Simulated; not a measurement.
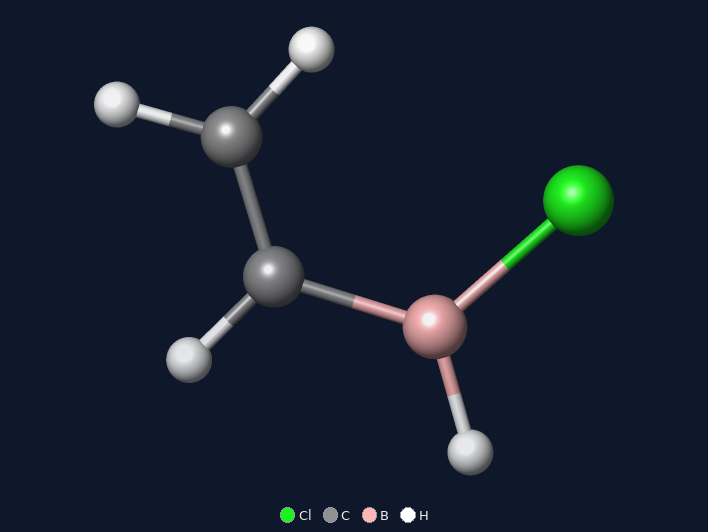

The picture shows a molecular structure as a ball-and-stick model.

The computed structure is the end point of a PBE0-D4/def2-TZVP optimisation. No frequency run is at hand to confirm it as a minimum.

What does the picture show?

The molecule is C₂H₄BCl. The point group is Cs. All atoms lie on one plane. Coordination: 2 C trigonal planar; 1 B trigonal planar.

The parts below concern this one geometry. Atoms keep their numbers from picture to picture.

Shape

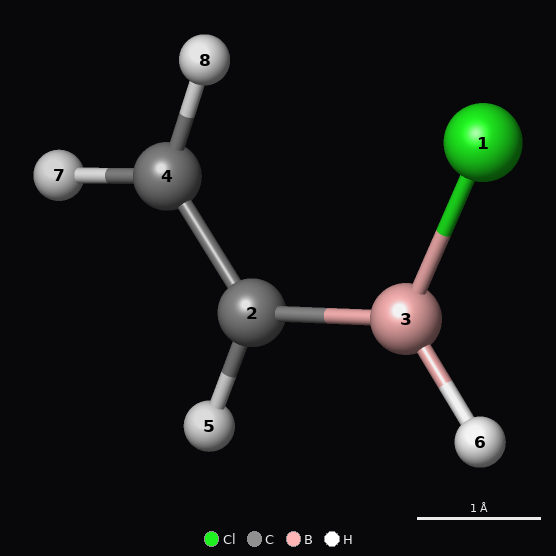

Atoms carry their numbers in the input. No frequency run is at hand to confirm it as a minimum.

Give these bond angles: B3–C2–C4, B3–C2–H5, C4–C2–H5, Cl1–B3–C2, Cl1–B3–H6, C2–B3–H6, C2–C4–H7, C2–C4–H8, H7–C4–H8.

```tsv
angle	degrees
B3–C2–C4	123.9
B3–C2–H5	118.2
C4–C2–H5	118.0
Cl1–B3–C2	121.3
Cl1–B3–H6	115.9
C2–B3–H6	122.8
C2–C4–H7	122.4
C2–C4–H8	121.0
H7–C4–H8	116.6
```

Electronic properties

No frequency run is at hand to confirm it as a minimum. Properties computed with RKS PBE0-D4/def2-TZVPP.

What does the calculation give?

- HOMO energy (Kohn–Sham orbital): −8.41 eV
- LUMO energy (Kohn–Sham orbital): −2.20 eV
- HOMO–LUMO gap: 6.22 eV
- dispersion correction: −12.1 kJ/mol

Charges

The questions are on Mulliken charges. No frequency run is at hand to confirm it as a minimum. Properties computed with RKS PBE0-D4/def2-TZVP.

Give the Mulliken charges atom by atom.

| atom | value (e) |
| --- | --- |
| Cl1 | −0.15 |
| C2 | −0.21 |
| B3 | 0.12 |
| C4 | −0.18 |
| H5 | 0.12 |
| H6 | 0.03 |
| H7 | 0.14 |
| H8 | 0.14 |

Dipole moment

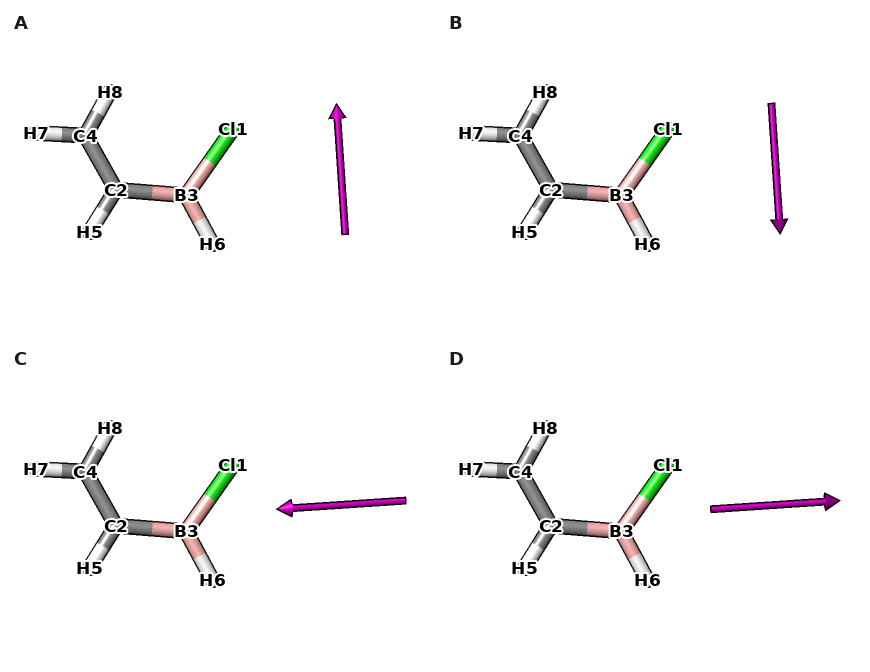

The same molecule four times, each with an arrow. No frequency run is at hand to confirm it as a minimum. Level of theory: RKS PBE0-D4/def2-TZVP.

**Which arrow points along the dipole moment, from the negative to the positive end?**

C. The dipole moment is 1.69 D; it points from the side of Cl1 to the side of H7 (the outermost atoms at the two ends).

Mulliken values depend strongly on the basis set and can even reverse the polarity of a bond.

Wall-clock times with 8 atoms in the input: PBE0-D4/def2-TZVPP, 2.5 s; PBE0-D4/def2-TZVP, 22 s. They ran on 2 threads of Arm Neoverse V2. Launch command: `dft run in.yaml --threads 2 --pin off --events-out ev --progress --plain --max-ram 4352MiB`. The times give a sense of scale, and aren't a controlled comparison. The hosts were shared with other jobs. The program was a development build.
